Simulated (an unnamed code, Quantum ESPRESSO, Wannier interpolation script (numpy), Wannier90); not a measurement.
# Berry curvature and Hall response of free-standing triangular W monolayer, spacing 3.069 A, part 2 of 3

Wanted: a Wannier model of free-standing triangular W monolayer, spacing 3.069 A with spin–orbit coupling, checked against the run, and its Hall response.

Quantum ESPRESSO and Wannier90; PBE, plane waves, spinors with spin–orbit coupling; Wannier interpolation.

So far. Step 2 (SCF on spinors): The run ends ferromagnetic, in the typed pattern. Step 6 (A changed input): Every frozen state needs a function of its own, and at some k-point this window holds more states than there are functions. The top of the frozen window has to come down.

### 7. Wannier90

Level of this step: PBE plane-wave DFT on spinors with spin-orbit coupling, PseudoDojo norm-conserving fully relativistic potentials; Wannier functions (Wannier90).

The subspace is chosen for smoothness across the zone with the frozen states kept; with no localisation steps the functions are the projections of the trial orbitals on that subspace.

Input file w.win:

```
num_wann = 18
num_bands = 81
exclude_bands = 1-8
dis_win_max = 26.43
dis_froz_max = 1.91
dis_num_iter = 100
dis_conv_tol = 1e-7
dis_mix_ratio = 0.8
num_iter = 0
conv_tol = 1e-6
conv_window = 4
num_print_cycles = 50
guiding_centres = true
spinors = true
spn_formatted = true
write_u_matrices = true
begin projections
f=0.000000,0.000000,0.500000:s;p;d
end projections
begin unit_cell_cart
ang
 3.06900000 0.00000000 0.00000000
 -1.53450000 2.65783200 0.00000000
 0.00000000 0.00000000 14.00000000
end unit_cell_cart
begin atoms_frac
W 0.00000000 0.00000000 0.50000000
end atoms_frac
mp_grid = 5 5 1
begin kpoints
 0.0000000000 0.0000000000 0.0000000000
 0.0000000000 0.2000000000 0.0000000000
 0.0000000000 0.4000000000 0.0000000000
 ... (the rest of the uniform mesh)
end kpoints
```

On the command line:

```bash
OMP_NUM_THREADS=1 mpirun -n 2 wannier90.x w > wannier90.out
```

What it wrote:

```text
[excerpt: banners, tables of k-points and intermediate centres left out]
                                    SYSTEM
                                    ------
                              Lattice Vectors (Ang)
                    a_1     3.069000   0.000000   0.000000
                    a_2    -1.534500   2.657832   0.000000
                    a_3     0.000000   0.000000  14.000000
                   Unit Cell Volume:     114.19641  (Ang^3)
                        Reciprocal-Space Vectors (Ang^-1)
                    b_1     2.047307   1.182013  -0.000000
                    b_2     0.000000   2.364027   0.000000
                    b_3     0.000000  -0.000000   0.448799
 *----------------------------------------------------------------------------*
 |   Site       Fractional Coordinate          Cartesian Coordinate (Ang)     |
 +----------------------------------------------------------------------------+
 | w    1   0.00000   0.00000   0.50000   |    0.00000   0.00000   7.00000    |
 *----------------------------------------------------------------------------*
                                ------------
                                K-POINT GRID
                                ------------
[... cut ...]
 Final State
  WF centre and spread    1  (  0.000000,  0.000000,  7.000000 )     2.28302783
  WF centre and spread    2  (  0.000000, -0.000000,  7.000000 )     2.32469175
  WF centre and spread    3  ( -0.000000,  0.000000,  7.000000 )     2.67303642
  WF centre and spread    4  ( -0.000000, -0.000000,  7.000000 )     2.73612359
  WF centre and spread    5  ( -0.000000, -0.000000,  7.000000 )     2.74415403
  WF centre and spread    6  ( -0.000000, -0.000000,  7.000000 )     2.76531757
  WF centre and spread    7  (  0.000000,  0.000000,  7.000000 )     2.74417886
  WF centre and spread    8  (  0.000000,  0.000000,  7.000000 )     2.76532648
  WF centre and spread    9  (  0.000000, -0.000000,  7.000000 )     1.30384103
  WF centre and spread   10  (  0.000000,  0.000000,  7.000000 )     1.40178435
  WF centre and spread   11  ( -0.000000, -0.000000,  7.000000 )     1.35792977
  WF centre and spread   12  (  0.000000, -0.000000,  7.000000 )     1.35372982
  WF centre and spread   13  (  0.000000, -0.000000,  7.000000 )     1.35792982
  WF centre and spread   14  ( -0.000000,  0.000000,  7.000000 )     1.35372987
  WF centre and spread   15  ( -0.000000, -0.000000,  7.000000 )     1.07706194
  WF centre and spread   16  (  0.000000,  0.000000,  7.000000 )     1.08302689
  WF centre and spread   17  ( -0.000000,  0.000000,  7.000000 )     1.07706192
  WF centre and spread   18  ( -0.000000,  0.000000,  7.000000 )     1.08302686
  Sum of centres and spreads ( -0.000000,  0.000000,126.000000 )    33.48497879
         Spreads (Ang^2)       Omega I      =    19.777604003
        ================       Omega D      =     0.000700305
                               Omega OD     =    13.706674479
    Final Spread (Ang^2)       Omega Total  =    33.484978787
 Writing checkpoint file w.chk... done
 *---------------------------------------------------------------------------*
 |                               PLOTTING                                    |
 *---------------------------------------------------------------------------*
 *===========================================================================*
 *===========================================================================*
 All done: wannier90 exiting
```

Wannier90's subspace iteration was stopped at its cap, which is common practice; the check of the interpolation is the first test of the model.

Numbers from this step:

| Property | Result |
| --- | --- |
| gauge-invariant spread | 19.78 Å² |
| diagonal spread | 7.00e-4 Å² |
| off-diagonal spread | 13.71 Å² |
| total spread | 33.48 Å² |

### 8. Check of the interpolation

Before any sum the model is held against the path.

Input file w.win:

```
(the same file with)
geninterp = true
```

On the command line:

```bash
OMP_NUM_THREADS=1 postw90.x w > geninterp.out
```

What it wrote:

```text
[excerpt: banners, tables of k-points and intermediate centres left out]
                                    SYSTEM
                                    ------
                              Lattice Vectors (Ang)
                    a_1     3.069000   0.000000   0.000000
                    a_2    -1.534500   2.657832   0.000000
                    a_3     0.000000   0.000000  14.000000
                   Unit Cell Volume:     114.19641  (Ang^3)
                        Reciprocal-Space Vectors (Ang^-1)
                    b_1     2.047307   1.182013  -0.000000
                    b_2     0.000000   2.364027   0.000000
                    b_3     0.000000  -0.000000   0.448799
 *----------------------------------------------------------------------------*
 |   Site       Fractional Coordinate          Cartesian Coordinate (Ang)     |
 +----------------------------------------------------------------------------+
 | w    1   0.00000   0.00000   0.50000   |    0.00000   0.00000   7.00000    |
 *----------------------------------------------------------------------------*
 *-------------------------------- POSTW90 -----------------------------------*
 |  Number of Wannier Functions               :                18             |
 |  Number of electrons per state             :                 1             |
 |  Scissor shift applied to conduction bands :             0.000             |
 |  Number of valence bands                   :       not defined             |
 |  Fermi energy (eV)                         :             0.000             |
 |  Output verbosity (1=low, 5=high)          :                 1             |
 |  Timing Level (1=low, 5=high)              :                 1             |
 |  Optimisation (0=memory, 3=speed)          :                 3             |
[... cut ...]
 *----------------------------------------------------------------------------*
 *----------------------------------------------------------------------------*
 *------------------------Generic Band Interpolation--------------------------*
 |  Compute Properties at given k-points      :                 T             |
 |  Calculate band gradients                  :                 F             |
 |  Write data into a single file             :                 T             |
 *----------------------------------------------------------------------------*
 *---------------------------------- K-MESH ----------------------------------*
 +----------------------------------------------------------------------------+
 |                    Distance to Nearest-Neighbour Shells                    |
 |                    ------------------------------------                    |
 |          Shell             Distance (Ang^-1)          Multiplicity         |
 |          -----             -----------------          ------------         |
 +----------------------------------------------------------------------------+
 | The b-vectors are chosen automatically                                     |
 | The following shells are used:                       1,  2                 |
 +----------------------------------------------------------------------------+
 |                        Shell   # Nearest-Neighbours                        |
 |                        -----   --------------------                        |
 |                          1               2                                 |
 |                          2               6                                 |
 +----------------------------------------------------------------------------+
 | Completeness relation is fully satisfied [Eq. (B1), PRB 56, 12847 (1997)]  |
 +----------------------------------------------------------------------------+
 |                  b_k Vectors (Ang^-1) and Weights (Ang^2)                  |
 |                  ----------------------------------------                  |
 |            No.         b_k(x)      b_k(y)      b_k(z)        w_b           |
 |            ---        --------------------------------     --------        |
 +----------------------------------------------------------------------------+
 |                           b_k Directions (Ang^-1)                          |
 |                           -----------------------                          |
 |            No.           x           y           z                         |
 |            ---        --------------------------------                     |
 +----------------------------------------------------------------------------+
 Reading restart information from file w.chk :
 written on   at 20:51:40 ... done
 *---------------------------------------------------------------------------*
 |                      Generic Band Interpolation routines                  |
 *---------------------------------------------------------------------------*
 |                                All done.                                  |
 *---------------------------------------------------------------------------*
 All done: postw90 exiting
```

Hardware: 1 MPI rank.

Wannier model against the run's bands. The electronic bands at the labelled points (eV, zero at the Fermi level; # counts the bands kept):

```
point     #3     #4     #5     #6     #7    #8    #9   #10
    Γ  -1.43  -0.31  -0.06   0.01   0.34  0.59  0.60  1.21
    M  -1.62  -1.23  -0.09   1.22   1.67  1.78  1.87  1.88
    K  -0.74  -0.72  -0.58  -0.46  -0.24  0.09  0.33  1.93
    Γ  -1.43  -0.31  -0.06   0.01   0.34  0.59  0.60  1.21
```

The same for DFT:

```
point     #3     #4     #5     #6     #7    #8    #9   #10
    Γ  -1.43  -0.31  -0.06   0.01   0.34  0.59  0.60  1.21
    M  -1.58  -1.19  -0.08   1.21   1.65  1.78  1.84  1.85
    K  -0.77  -0.73  -0.63  -0.47  -0.28  0.06  0.32  1.92
    Γ  -1.43  -0.31  -0.06   0.01   0.34  0.59  0.60  1.21
```

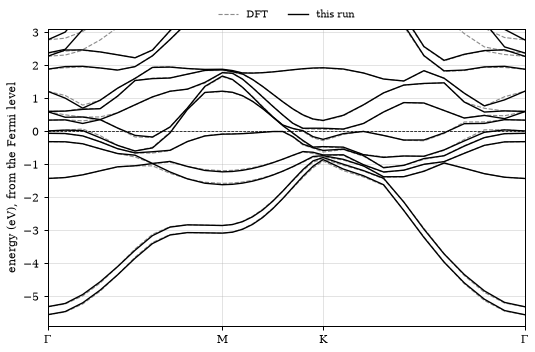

Electronic bands along the path; dashed: DFT.

This step gave:

```
miss along the path near the Fermi energy, r.m.s.  : 0.0233 eV
miss along the path near the Fermi energy, largest : 0.0956 eV
```

### 9. Hall conductivity by postw90

postw90 sums the same curvature point by point at zero temperature, here on a coarse mesh as a check of size and sign.

Input file w.win:

```
(the same file with)
berry = true
berry_task = ahc
berry_kmesh = 60 60 1
fermi_energy_min = -2.0943
fermi_energy_max = -0.0943
fermi_energy_step = 0.1
```

On the command line:

```bash
OMP_NUM_THREADS=1 mpirun -n 2 postw90.x w > ahc.out
```

What it wrote:

```text
[excerpt: banners, tables of k-points and intermediate centres left out]
                                    SYSTEM
                                    ------
                              Lattice Vectors (Ang)
                    a_1     3.069000   0.000000   0.000000
                    a_2    -1.534500   2.657832   0.000000
                    a_3     0.000000   0.000000  14.000000
                   Unit Cell Volume:     114.19641  (Ang^3)
                        Reciprocal-Space Vectors (Ang^-1)
                    b_1     2.047307   1.182013  -0.000000
                    b_2     0.000000   2.364027   0.000000
                    b_3     0.000000  -0.000000   0.448799
 *----------------------------------------------------------------------------*
 |   Site       Fractional Coordinate          Cartesian Coordinate (Ang)     |
 +----------------------------------------------------------------------------+
 | w    1   0.00000   0.00000   0.50000   |    0.00000   0.00000   7.00000    |
 *----------------------------------------------------------------------------*
 *-------------------------------- POSTW90 -----------------------------------*
 |  Number of Wannier Functions               :                18             |
 |  Number of electrons per state             :                 1             |
 |  Scissor shift applied to conduction bands :             0.000             |
 |  Number of valence bands                   :       not defined             |
 |  Fermi energy     :      21 steps from   -2.094 to   -0.094 eV             |
 |  Output verbosity (1=low, 5=high)          :                 1             |
 |  Timing Level (1=low, 5=high)              :                 1             |
 |  Optimisation (0=memory, 3=speed)          :                 3             |
[... cut ...]
 ==========    -0.0000     0.0000  -352.2101
 Fermi energy (ev):   -1.0943
  Points triggering refinement:   12( 0.33%)
 AHC (S/cm)       x          y          z
 ==========    -0.0000     0.0000  -802.8049
 Fermi energy (ev):   -0.9943
  Points triggering refinement:   12( 0.33%)
 AHC (S/cm)       x          y          z
 ==========    -0.0000     0.0000  -248.5618
 Fermi energy (ev):   -0.8943
  Points triggering refinement:    0( 0.00%)
 AHC (S/cm)       x          y          z
 ==========     0.0000     0.0000    18.5471
 Fermi energy (ev):   -0.7943
  Points triggering refinement:    0( 0.00%)
 AHC (S/cm)       x          y          z
 ==========     0.0000    -0.0000   274.9729
 Fermi energy (ev):   -0.6943
  Points triggering refinement:    0( 0.00%)
 AHC (S/cm)       x          y          z
 ==========    -0.0000     0.0000   121.3483
 Fermi energy (ev):   -0.5943
  Points triggering refinement:   48( 1.33%)
 AHC (S/cm)       x          y          z
 ==========     0.0000    -0.0000  -680.1442
 Fermi energy (ev):   -0.4943
  Points triggering refinement:    0( 0.00%)
 AHC (S/cm)       x          y          z
 ==========    -0.0000    -0.0000  -103.1582
 Fermi energy (ev):   -0.3943
  Points triggering refinement:    0( 0.00%)
 AHC (S/cm)       x          y          z
 ==========    -0.0000    -0.0000    48.8439
 Fermi energy (ev):   -0.2943
  Points triggering refinement:    0( 0.00%)
 AHC (S/cm)       x          y          z
 ==========    -0.0000    -0.0000   110.6359
 Fermi energy (ev):   -0.1943
  Points triggering refinement:    0( 0.00%)
 AHC (S/cm)       x          y          z
 ==========    -0.0000     0.0000   126.5236
 Fermi energy (ev):   -0.0943
  Points triggering refinement:    0( 0.00%)
 AHC (S/cm)       x          y          z
 ==========     0.0000    -0.0000   212.5244
 All done: postw90 exiting
```

Hardware: 2 MPI ranks.

T = 0 K, mesh [60, 60, 1]. The anomalous Hall conductivity, xy by shift of the Fermi energy, zero at the Fermi energy typed for the model:

```
shift of the Fermi energy (eV)  anomalous Hall conductivity, xy (e²/h)
                        -1.000                                    2.30
                        -0.900                                    3.30
                        -0.800                                    1.38
                        -0.700                                    3.94
                        -0.600                                    4.37
                        -0.500                                    3.06
                        -0.400                                   0.948
                        -0.300                                   0.837
                        -0.200                                  -0.027
                        -0.100                                   -1.27
                         0.000                                   -2.90
                         0.100                                  -0.898
                         0.200                                   0.067
                         0.300                                   0.994
                         0.400                                   0.438
                         0.500                                   -2.46
                         0.600                                  -0.373
                         0.700                                   0.176
                         0.800                                     0.4
                         0.900                                   0.457
                         1.000                                   0.768
```

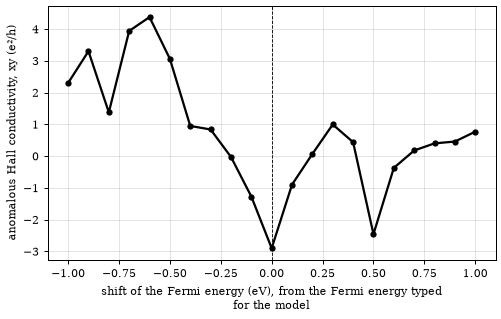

Anomalous Hall conductivity, xy, plotted against shift of the Fermi energy.

The scan is centred on the Fermi energy typed for the model. At zero temperature and on this coarse mesh it is a rough check: at zero shift it gives -2.901 against -2.278 from the script's dense sum, whose Fermi energy is moved by -31 meV.

(Part 2 of 3 ends here.)

[Logs and program files are shortened in this print: banners, set-up blocks, solver, clock and traceback lines can be left out without a mark of their own.]

[Logs are printed without paths, hosts, clocks, repeated set-up lines and the standing remarks that a program may print on its own settings, such as how far it seeks lower states.]

[Hosts, paths, dates, database ids (printed as entryN), source tags and the programs' standing remarks are cut or masked in the printed files.]

[Where a cell is said to come from a database of computed structures, the database is the Materials Project.]

[Lattice constants of own cells that a recipe calls measured were typed without a cited source.]

[This study's Quantum ESPRESSO runs used version 7.5.]
